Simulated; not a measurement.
## Mending a single-point calculation on WS2

System: WS2 (slab, 6 atoms in the cell).
Method of run A: DFT, PBE, dispersion d3bj, plane waves, PAW, PAW set soft_1, no spin polarisation.

Some settings of this run were made unusual or wrong on purpose. Text and figures count atoms from 1; the logs count them from 0 in places.

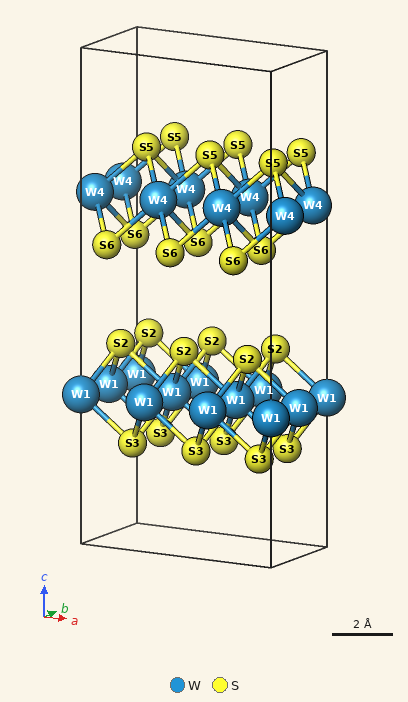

**Figure 1.** The input geometry (ball-and-stick view of the 3 × 2 repeat of the cell, with the vacuum cut short, seen slightly off an axis; atoms are numbered from 1 in the order of the input). Near neighbours in the crystal (not all of them lie inside the picture): W has 6 S at 2.43 Å; S has 3 W at 2.43 Å.

### Input file, run A
```yaml
crystal:
  lattice:
    - [3.1686761383, 0.0, 0.0]
    - [-1.5843380691, 2.7441540321, 0.0]
    - [0.0, 0.0, 23.8714679901]
  atoms:
    - { symbol: W, position: [0.0, 0.0, 0.2552363768] }
    - { symbol: S, position: [0.3333333333, 0.6666666667, 0.3219631905] }
    - { symbol: S, position: [0.6666666667, 0.3333333333, 0.188509563] }
    - { symbol: W, position: [1.0, 1.5, 0.5369841938] }
    - { symbol: S, position: [0.6666666667, 0.8333333333, 0.6037110075] }
    - { symbol: S, position: [0.3333333333, 1.1666666667, 0.4702573801] }
basis:
  ecutwfc: 420
kpoints:
  mp_grid: { grid: [12, 11, 2] }
hamiltonian:
  xc: pbe
  pseudopotentials: { kind: paw, paw: { folder: soft_1 } }
  dispersion: d3bj
scf:
  occupations: { method: gaussian, width: 0.1 }
  max_iter: 75
output:
  forces: true
  eigenvalues: true
efield:
  axis: 3
  dipole_correction: true
  ramp_width: 0.04
```

Command:
```bash
dft run input.yaml --threads 1 --pin off --max-ram 3072MiB --backend cpu --events-out ev --progress --plain --runs-dir out
```

Hardware: 1 thread of Intel Xeon (Sapphire Rapids), 32 GiB of memory available, shared host.

### Output, shortened to warnings, some set-up lines, iterations and results (run A)
```
Warning: crystal.symmetry: narrowed to the stabiliser of the k-point mesh — unitary ops 2 → 1; excluded 1 operation that carries a point of the 12×11×2 mesh (shift [0, 0, 0]) off the mesh (the run samples exactly the mesh kpoints.mp_grid names, as under crystal.symmetry.detect: false, and its converged state has the mesh's symmetry, not the crystal's; ε∞, the Born charges and the force constants …
Basis set: ecut = 420 eV, 4027 PW (Γ), exchange–correlation on 48×48×320 points (8 copies of the dense FFT grid, shifted against one another)
Symmetry: 1 space group operations
k-points: 134 of 264 (time reversal used)
Initial density: superposition of atomic densities (neutral atoms: chi_scale 0, normalization atom)
[...]
SCF iter   1: F=—  HF=-24386.202334 eV  |F-HF|=—  |Δ(HF+E_count)|=         —  Δρ=3.39e-2  dr2=2.89e0  ethr=3.10e-3  p=-0.000 e·Å  D=-1.64e-8 V/Å  ΔV_dip=0.00 eV  …
SCF iter   2: F=—  HF=-24385.634939 eV  |F-HF|=—  |Δ(HF+E_count)|=   5.67e-1  Δρ=1.62e-2  dr2=9.93e-1  ethr=3.10e-3  p=-0.000 e·Å  D=-2.23e-4 V/Å  ΔV_dip=0.01 eV  …
SCF iter   3: F=—  HF=-24385.377426 eV  |F-HF|=—  |Δ(HF+E_count)|=   2.58e-1  Δρ=4.18e-3  dr2=5.83e-2  ethr=1.91e-3  p=0.000 e·Å  D=1.99e-5 V/Å  ΔV_dip=-0.00 eV  …
SCF iter   4: F=—  HF=-24385.361326 eV  |F-HF|=—  |Δ(HF+E_count)|=   1.61e-2  Δρ=1.02e-3  dr2=3.01e-3  ethr=1.12e-4  p=-0.000 e·Å  D=-1.17e-4 V/Å  ΔV_dip=0.00 eV  …
SCF iter   5: F=—  HF=-24385.360859 eV  |F-HF|=—  |Δ(HF+E_count)|=   4.67e-4  Δρ=1.93e-4  dr2=5.50e-5  ethr=5.79e-6  p=-0.000 e·Å  D=-4.17e-6 V/Å  ΔV_dip=0.00 eV  …
SCF iter   6: F=—  HF=-24385.360728 eV  |F-HF|=—  |Δ(HF+E_count)|=   1.32e-4  Δρ=3.41e-5  dr2=2.05e-6  ethr=1.06e-7  p=-0.000 e·Å  D=-1.07e-5 V/Å  ΔV_dip=0.00 eV  …
SCF iter   7: F=—  HF=-24385.360729 eV  |F-HF|=—  |Δ(HF+E_count)|=   1.46e-6  Δρ=8.41e-6  dr2=1.66e-7  ethr=3.94e-9  p=0.000 e·Å  D=1.75e-6 V/Å  ΔV_dip=-0.00 eV  …
SCF iter   8: F=-24385.360729 eV  HF=-24385.360729 eV  |F-HF|=6.82e-9  |Δ(HF+E_count)|=   1.05e-7  Δρ=2.79e-6  dr2=1.88e-8  ethr=1.92e-10  p=-0.000 e·Å  D=-9.66e-7 V/Å  …
SCF 1 converged in 8 iterations: F = -24385.360729 eV  dr2 = 1.88e-8
SCF converged after 8 iterations
Free energy (F): -24385.360729 eV
Harris-Foulkes:  -24385.360729 eV  (|F-HF|=6.82e-9)
Internal energy: -24385.347343 eV  (E = F + TS)
E sigma→0 (E₀):  -24385.354036 eV
Entropy (-TS):   -0.013387 eV (-2.231 meV/atom)
Fermi energy:    3.748154 eV
Dipole field:    D = 0.000006 V/Å  (p = 0.000007 e·Å, saw-weighted, corrected)
Work function:   Φ+ = 4.8722 eV   Φ− = 4.8724 eV
Levels:          The Fermi level and band energies are counted from a zero that moves with the ramp; work functions are not
--- Per-component energies (eV) ---
  E_band       = -797.879632
  E_kinetic    = 1267.129946
  E_local      = -29862.021415  (includes V_loc(G=0)·N_el)
  E_nonlocal   = 87.880250
  E_hartree    = 14432.418405
  E_xc         = -890.615028
  E_vxc        = -793.145802  (∫ρ·V_xc dr)
  E_paw        = -19589.406663  (= ΣΔE_a)
  E_vpaw       = -362.558518  (= ΣTr[D̂ρ^β])
  E_aug_tail   = 0.000310  (compensation charges beyond the density's cutoff)
  E_efield     = 0.000000  (sawtooth field / dipole correction)
  E_vefield    = 0.000000  (∫n·V_field dr)
  E_ewald      = 10171.348406
  E_disp       = -2.081553  (pairwise vdW)
  E_smearing   = -0.013387  (= −TS)
  E_closure    = -0.000000  (closes the sum)
  Σ components = -24385.360729   (vs F -24385.360729, Δ=0.00e0)
--- Forces (eV/Å), atoms counted from 1 ---
  atom   1  W     -0.00552900    -0.00302393     0.07049393
  atom   2  S     -0.01550871     0.00367089     0.10309839
  atom   3  S      0.02103806    -0.00064700    -0.02932995
  atom   4  W     -0.00552870    -0.00302435    -0.07049292
  atom   5  S      0.02103792    -0.00064733     0.02931667
  atom   6  S     -0.01550898     0.00367149    -0.10310851
  max |Σ_I F_I| component: 2.24e-5 eV/Å
```

### Diagnose this run and give a change of the input that cures it.

A setting was made wrong on purpose: a mesh that breaks the symmetry (`kpoints.mp_grid.grid`). The mesh lacks the symmetry of the lattice, so spurious forces and shear stress can appear. The run converged all the same; its numbers are those of the faulty input and shouldn't be used. Warnings of the run: the k-point mesh lowers the symmetry that the run can use.

A run of the same system that converges differs from this input as follows (lines with − go, lines with + come):
```diff
-  mp_grid: { grid: [12, 11, 2] }
+  mp_grid: { grid: [12, 12, 1] }
-  max_iter: 75
```

### Output, shortened to warnings, some set-up lines, iterations and results (run B)
```
Basis set: ecut = 420 eV, 4027 PW (Γ), exchange–correlation on 48×48×320 points (8 copies of the dense FFT grid, shifted against one another)
Symmetry: 2 space group operations
k-points: 43 of 144 (time reversal used)
Initial density: superposition of atomic densities (neutral atoms: chi_scale 0, normalization atom)
[...]
SCF iter   1: F=—  HF=-24386.186475 eV  |F-HF|=—  |Δ(HF+E_count)|=         —  Δρ=3.39e-2  dr2=2.89e0  ethr=3.10e-3  p=-0.000 e·Å  D=-1.64e-8 V/Å  ΔV_dip=0.00 eV  …
SCF iter   2: F=—  HF=-24385.569835 eV  |F-HF|=—  |Δ(HF+E_count)|=   6.17e-1  Δρ=1.58e-2  dr2=1.07e0  ethr=3.10e-3  p=-0.000 e·Å  D=-3.31e-4 V/Å  ΔV_dip=0.01 eV  …
SCF iter   3: F=—  HF=-24385.363501 eV  |F-HF|=—  |Δ(HF+E_count)|=   2.06e-1  Δρ=4.78e-3  dr2=5.82e-2  ethr=2.06e-3  p=0.000 e·Å  D=9.04e-6 V/Å  ΔV_dip=-0.00 eV  …
SCF iter   4: F=—  HF=-24385.347152 eV  |F-HF|=—  |Δ(HF+E_count)|=   1.63e-2  Δρ=1.11e-3  dr2=3.59e-3  ethr=1.12e-4  p=-0.000 e·Å  D=-1.45e-4 V/Å  ΔV_dip=0.00 eV  …
SCF iter   5: F=—  HF=-24385.346734 eV  |F-HF|=—  |Δ(HF+E_count)|=   4.18e-4  Δρ=1.76e-4  dr2=5.26e-5  ethr=6.91e-6  p=0.000 e·Å  D=6.15e-5 V/Å  ΔV_dip=-0.00 eV  …
SCF iter   6: F=—  HF=-24385.346585 eV  |F-HF|=—  |Δ(HF+E_count)|=   1.49e-4  Δρ=3.02e-5  dr2=1.98e-6  ethr=1.01e-7  p=-0.000 e·Å  D=-2.04e-5 V/Å  ΔV_dip=0.00 eV  …
SCF iter   7: F=—  HF=-24385.346586 eV  |F-HF|=—  |Δ(HF+E_count)|=   8.01e-7  Δρ=8.93e-6  dr2=2.34e-7  ethr=3.81e-9  p=0.000 e·Å  D=4.14e-6 V/Å  ΔV_dip=-0.00 eV  …
SCF iter   8: F=-24385.346586 eV  HF=-24385.346586 eV  |F-HF|=1.31e-8  |Δ(HF+E_count)|=   1.06e-7  Δρ=3.05e-6  dr2=2.44e-8  ethr=1.92e-10  p=-0.000 e·Å  D=-1.65e-6 V/Å  …
SCF 1 converged in 8 iterations: F = -24385.346586 eV  dr2 = 2.44e-8
SCF converged after 8 iterations
Free energy (F): -24385.346586 eV
Harris-Foulkes:  -24385.346586 eV  (|F-HF|=1.31e-8)
Internal energy: -24385.328860 eV  (E = F + TS)
E sigma→0 (E₀):  -24385.337723 eV
Entropy (-TS):   -0.017726 eV (-2.954 meV/atom)
Fermi energy:    3.740664 eV
Dipole field:    D = 0.000039 V/Å  (p = 0.000044 e·Å, saw-weighted, corrected)
Work function:   Φ+ = 4.8763 eV   Φ− = 4.8772 eV
Levels:          The Fermi level and band energies are counted from a zero that moves with the ramp; work functions are not
--- Per-component energies (eV) ---
  E_band       = -797.718861
  E_kinetic    = 1267.135102
  E_local      = -29862.154311  (includes V_loc(G=0)·N_el)
  E_nonlocal   = 87.884669
  E_hartree    = 14432.556823
  E_xc         = -890.607754
  E_vxc        = -793.136763  (∫ρ·V_xc dr)
  E_paw        = -19589.410551  (= ΣΔE_a)
  E_vpaw       = -362.565447  (= ΣTr[D̂ρ^β])
  E_aug_tail   = 0.000310  (compensation charges beyond the density's cutoff)
  E_efield     = 0.000000  (sawtooth field / dipole correction)
  E_vefield    = 0.000000  (∫n·V_field dr)
  E_ewald      = 10171.348406
  E_disp       = -2.081553  (pairwise vdW)
  E_smearing   = -0.017726  (= −TS)
  E_closure    = 0.000000  (closes the sum)
  Σ components = -24385.346586   (vs F -24385.346586, Δ=0.00e0)
--- Forces (eV/Å), atoms counted from 1 ---
  atom   1  W     -0.00616938    -0.00356189     0.04707133
  atom   2  S      0.00253805     0.00146534     0.12414492
  atom   3  S      0.00363150     0.00209665    -0.02302577
  atom   4  W     -0.00616947    -0.00356195    -0.04708124
  atom   5  S      0.00363152     0.00209666     0.02300740
  atom   6  S      0.00253806     0.00146535    -0.12416841
  max |Σ_I F_I| component: 5.18e-5 eV/Å
```

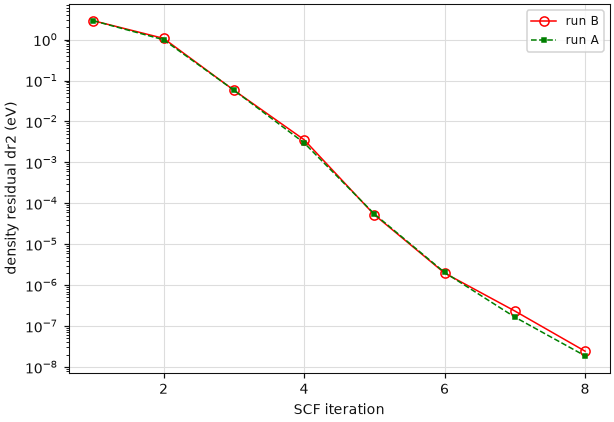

**Figure 2.** Convergence of the two runs: density residual dr2 against the SCF iteration. Run B takes 8 iterations in all, and run A takes 8.

### The two runs side by side

| quantity | run A | run B |
| --- | --- | --- |
| outcome | converged | converged |
| free energy per atom (eV) | −4064.2268 | −4064.2244 |
| energy per atom, smearing taken to zero (eV) | −4064.2257 | −4064.2230 |
| gap on the mesh (eV) | 0.00 | 0.00 |
| work function (eV) | – | 4.88 |
| largest force (eV/Å) | 0.104 | 0.124 |
| SCF iterations | 8 | 8 |
| irreducible k-points | 134 | 43 |
| plane waves at Γ | 4027 | 4027 |
| wall time (shared host) | 36 s | 11 s |

The free energy of run B is 2.4 meV per atom higher, which comes mainly from the change of mesh; a solver setting shouldn't move a converged energy. The number of SCF iterations is the same. The irreducible k-points go from 134 to 43. On the same kind of shared host run B took about 0.32 times as long.

Notes on run B: Spin–orbit coupling is left out, which matters for W.
